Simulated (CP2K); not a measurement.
# C2H9BO (SMILES C[BH-](C)[OH2+]): PM6

What is the energy change on altering one bond length of C2H9BO at PM6? 

The calculation is run with CP2K 2026.2.

4 further runs of the same task are left out: 4 set aside as unsound or not needed.

## 1. The system as given

C2H9BO has 13 atoms, charge 0, and is taken as a singlet. SMILES: `C[BH-](C)[OH2+]`. Geometry: relaxed at GFN2-xTB. This is one conformer, not always the lowest.

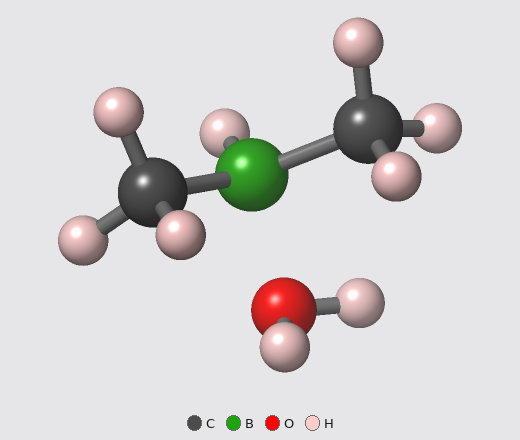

Viewed from a chosen angle; carbon dark grey, boron green, oxygen red, hydrogen pink.

## 2. Energy and forces at PM6

File molecule.xyz:

```xyz
13

C     -0.908320     0.756930    -0.947830
B     -0.088540    -0.473220    -0.302160
C      1.407220    -0.100940     0.193400
O     -0.935770    -0.770400     1.172520
H     -1.967540     0.530790    -1.059510
H     -0.828960     1.676130    -0.364520
H     -0.532860     0.987520    -1.941490
H     -0.189060    -1.510150    -0.864670
H      2.045100     0.106840    -0.661740
H      1.889230    -0.911090     0.744670
H      1.440910     0.788700     0.825520
H     -1.061960     0.130210     1.493410
H     -0.269430    -1.211330     1.712410
```

File calc.py:

```python
import numpy as np
from ase.io import read
from ase.calculators.cp2k import CP2K

atoms = read("molecule.xyz")
atoms.set_cell([20.0, 19.2, 19.7])
atoms.center()
template = """
&FORCE_EVAL
    METHOD QUICKSTEP
    &DFT
        &QS
            METHOD PM6
            EPS_DEFAULT 1.0E-10
            &SE
                &COULOMB
                    CUTOFF [angstrom] 50
                    RC_RANGE [angstrom] 0
                &END COULOMB
                &EXCHANGE
                    CUTOFF [angstrom] 50
                    RC_RANGE [angstrom] 0
                &END EXCHANGE
            &END SE
        &END QS
        &POISSON
            PERIODIC NONE
            POISSON_SOLVER ANALYTIC
        &END POISSON
        &SCF
            SCF_GUESS ATOMIC
            EPS_SCF 1.0E-07
            MAX_SCF 30
            &OT
                MINIMIZER DIIS
                PRECONDITIONER FULL_SINGLE_INVERSE
            &END OT
            &OUTER_SCF
                EPS_SCF 1.0E-07
                MAX_SCF 5
            &END OUTER_SCF
        &END SCF
        &PRINT
            &MOMENTS
                PERIODIC F
                REFERENCE COM
                MAX_MOMENT 1
            &END MOMENTS
            &MO_CUBES
                NLUMO 5
                NHOMO -1
                WRITE_CUBE F
            &END MO_CUBES
            &HIRSHFELD OFF
            &END HIRSHFELD
        &END PRINT
    &END DFT
    &SUBSYS
    &END SUBSYS
&END FORCE_EVAL
"""
calc = CP2K(command="cp2k.psmp -s", label="gas", inp=template, basis_set=None, basis_set_file=None, potential_file=None, pseudo_potential=None, xc=None, cutoff=None, max_scf=None, charge=None, uks=False,
            force_eval_method=None, print_level="LOW", poisson_solver=None, stress_tensor=False)
atoms.calc = calc
e = atoms.get_potential_energy()
f = atoms.get_forces()
print(f"energy = {e:.6f} eV")
print("forces (eV/angstrom):")
for s, v in zip(atoms.get_chemical_symbols(), f):
    print(f"{s:2s} {v[0]:10.5f} {v[1]:10.5f} {v[2]:10.5f}")
```

The run is started by

```console
$ OMP_NUM_THREADS=1 python calc.py
```

Log:

```text
energy = -715.136739 eV
forces (eV/angstrom):
C    -0.22133    0.11449    0.49886
B     0.30759    0.52894   -0.29947
C    -0.12130   -0.01119    0.63266
O     0.01540   -0.19883   -1.43134
H     0.02730   -0.16667    0.02597
H     0.08954   -0.09804   -0.00208
H     0.21705   -0.19980   -0.03834
H    -0.16812   -0.24142    0.13192
H    -0.18214   -0.03070   -0.24615
H    -0.14661   -0.02690   -0.12369
H    -0.10473   -0.03035   -0.11836
H    -0.01040    0.42495    0.48850
H     0.29775   -0.06450    0.48152
```

gas.out:

```text
CP2K| version string:                                       CP2K version 2026.2
 CP2K| Input file name                                                   gas.inp

 GLOBAL| Basis set file name                                           BASIS_SET
 GLOBAL| Potential file name                                           POTENTIAL
 GLOBAL| Coordinate file name                                      __STD_INPUT__
 GLOBAL| Method name                                                        CP2K
 GLOBAL| Project name                                                        gas
 GLOBAL| Run type                                                   ENERGY_FORCE
 GLOBAL| FFT library                                                       FFTW3
 GLOBAL| Diagonalization library                                       ScaLAPACK
 GLOBAL| Global print level                                                  LOW
 GLOBAL| Total number of message passing processes                             1
 GLOBAL| Number of threads for this process                                    1
 GLOBAL| CPU model name                                                  UNKNOWN

 GENERATE|  Preliminary Number of Bonds generated:                             0
 GENERATE|  Achieved consistency in connectivity generation.

 *** WARNING in qs_kind_types.F:2264 :: Information provided in the input ***
[... 5 lines left out ...]
 *** WARNING in qs_kind_types.F:2264 :: Information provided in the input ***
[... 72 lines left out ...]
  Step     Update method      Time    Convergence         Total energy    Change
[... 17 lines left out ...]
  Heat of formation [kcal/mol]:                               -73.53745529381955
[... 15 lines left out ...]
  Step     Update method      Time    Convergence         Total energy    Change
[... 14 lines left out ...]
  Total energy [eV]:                                         -715.13673861462973
[... 4 lines left out ...]
  outer SCF iter =    2 RMS gradient =   0.36E-07 energy =        -26.2807927147
[... 2 lines left out ...]
 SE_DIPOLE| Dipole type                                             non-periodic
[... 1 line left out ...]
 SE_DIPOLE| Moment [Debye]          0.34380082      -0.35385127      -3.63312061
[... 2 lines left out ...]
 *** WARNING in qs_scf_post_se.F:140 :: Printing of MO cube files not ***
[... 28 lines left out ...]
 -------------------------------------------------------------------------------
```

Run time: 1 s. Hardware: 1 thread of Arm Neoverse V2, shared host.

## 3. The distorted shape, same level

File molecule.xyz:

```xyz
13

C     -0.972121     0.736148    -0.862299
B     -0.152341    -0.494002    -0.216629
C      1.343419    -0.121722     0.278931
O     -0.999571    -0.791182     1.258051
H     -2.031341     0.510008    -0.973979
H     -0.892761     1.655348    -0.278989
H     -0.596661     0.966738    -1.855959
H     -0.252861    -1.530932    -0.779139
H      2.045100     0.106840    -0.661740
H      1.825429    -0.931872     0.830201
H      1.377109     0.767918     0.911051
H     -1.125761     0.109428     1.578941
H     -0.333231    -1.232112     1.797941
```

File cp2k_ase.py:

```python
import numpy as np
from ase.io import read
from ase.calculators.cp2k import CP2K

atoms = read("molecule.xyz")
atoms.set_cell([20.1, 19.2, 19.7])
atoms.center()
template = """
&FORCE_EVAL
  METHOD QS
  &DFT
    &QS
      METHOD PM6
      EPS_DEFAULT 1.0E-10
      &SE
        &COULOMB
          CUTOFF [angstrom] 50
          RC_RANGE [angstrom] 0
        &END COULOMB
        &EXCHANGE
          CUTOFF [angstrom] 50
          RC_RANGE [angstrom] 0
        &END EXCHANGE
      &END SE
    &END QS
    &POISSON
      PERIODIC NONE
      POISSON_SOLVER ANALYTIC
    &END POISSON
    &SCF
      SCF_GUESS ATOMIC
      EPS_SCF 1.0E-07
      MAX_SCF 30
      &OT
        MINIMIZER DIIS
        PRECONDITIONER FULL_SINGLE_INVERSE
      &END OT
      &OUTER_SCF
        EPS_SCF 1.0E-07
        MAX_SCF 5
      &END OUTER_SCF
    &END SCF
    &PRINT
      &MOMENTS
        PERIODIC F
        REFERENCE COM
        MAX_MOMENT 1
      &END MOMENTS
      &MO_CUBES
        NLUMO 5
        NHOMO -1
        WRITE_CUBE F
      &END MO_CUBES
      &HIRSHFELD OFF
      &END HIRSHFELD
    &END PRINT
  &END DFT
  &SUBSYS
  &END SUBSYS
&END FORCE_EVAL
"""
calc = CP2K(command="cp2k.psmp -s", label="mol", inp=template, basis_set=None, basis_set_file=None, potential_file=None, pseudo_potential=None, xc=None, cutoff=None, max_scf=None, charge=None, uks=False,
            force_eval_method=None, print_level="LOW", poisson_solver=None, stress_tensor=False)
atoms.calc = calc
print("E / eV:", round(atoms.get_potential_energy(), 6))
forces = atoms.get_forces()
print(np.array2string(forces, precision=5, suppress_small=True))
print("largest force / (eV/A): %.4f" % np.linalg.norm(forces, axis=1).max())
```

The run is started by

```console
$ OMP_NUM_THREADS=1 python cp2k_ase.py
```

Log:

```text
E / eV: -715.004097
[[-0.22734  0.11471  0.49315]
 [ 0.4797   0.57313 -0.3354 ]
 [ 1.06092  0.37843 -1.02968]
 [ 0.02096 -0.19824 -1.43417]
 [ 0.02669 -0.16548  0.02604]
 [ 0.09032 -0.09915 -0.0008 ]
 [ 0.21612 -0.20058 -0.03635]
 [-0.1739  -0.24094  0.13276]
 [-1.6212  -0.50246  1.72308]
 [-0.11758  0.05025 -0.25513]
 [-0.04453 -0.07131 -0.25424]
 [-0.00949  0.42632  0.48834]
 [ 0.29933 -0.06467  0.48238]]
largest force / (eV/A): 2.4186
```

mol.out:

```text
CP2K| version string:                                       CP2K version 2026.2
 CP2K| Input file name                                                   mol.inp

 GLOBAL| Basis set file name                                           BASIS_SET
 GLOBAL| Potential file name                                           POTENTIAL
 GLOBAL| Coordinate file name                                      __STD_INPUT__
 GLOBAL| Method name                                                        CP2K
 GLOBAL| Project name                                                        mol
 GLOBAL| Run type                                                   ENERGY_FORCE
 GLOBAL| FFT library                                                       FFTW3
 GLOBAL| Diagonalization library                                       ScaLAPACK
 GLOBAL| Global print level                                                  LOW
 GLOBAL| Total number of message passing processes                             1
 GLOBAL| Number of threads for this process                                    1
 GLOBAL| CPU model name                                                  UNKNOWN

 GENERATE|  Preliminary Number of Bonds generated:                             0
 GENERATE|  Achieved consistency in connectivity generation.

 *** WARNING in qs_kind_types.F:2264 :: Information provided in the input ***
[... 5 lines left out ...]
 *** WARNING in qs_kind_types.F:2264 :: Information provided in the input ***
[... 72 lines left out ...]
  Step     Update method      Time    Convergence         Total energy    Change
[... 17 lines left out ...]
  Heat of formation [kcal/mol]:                               -70.56901008944948
[... 15 lines left out ...]
  Step     Update method      Time    Convergence         Total energy    Change
[... 14 lines left out ...]
  Total energy [eV]:                                         -715.00409713594763
[... 4 lines left out ...]
  outer SCF iter =    2 RMS gradient =   0.78E-07 energy =        -26.2759182299
[... 2 lines left out ...]
 SE_DIPOLE| Dipole type                                             non-periodic
[... 1 line left out ...]
 SE_DIPOLE| Moment [Debye]          0.26555858      -0.37458739      -3.56226360
[... 2 lines left out ...]
 *** WARNING in qs_scf_post_se.F:140 :: Printing of MO cube files not ***
[... 28 lines left out ...]
 -------------------------------------------------------------------------------
```

It took 1 s on 1 thread of Arm Neoverse V2, shared host.

## 4. Results

Level: PM6.

| quantity | value |
| --- | --- |
| first shape: total energy | -26.28079 Eh |
| first shape: dipole moment | 3.67 D |
| first shape: heat of formation | -74.4 kcal/mol |
| distorted shape: total energy | -26.27592 Eh |
| distorted shape: dipole moment | 3.59 D |
| distorted shape: heat of formation | -71.3 kcal/mol |
| energy change with the C3–H9 bond stretched from 1.087 to 1.196 Å | 0.133 eV |

**Reading.** With the C3–H9 bond stretched from 1.087 to 1.196 Å the energy rises by 0.13 eV (12.8 kJ/mol). The first shape isn't relaxed at this level, so the change isn't measured from a minimum.
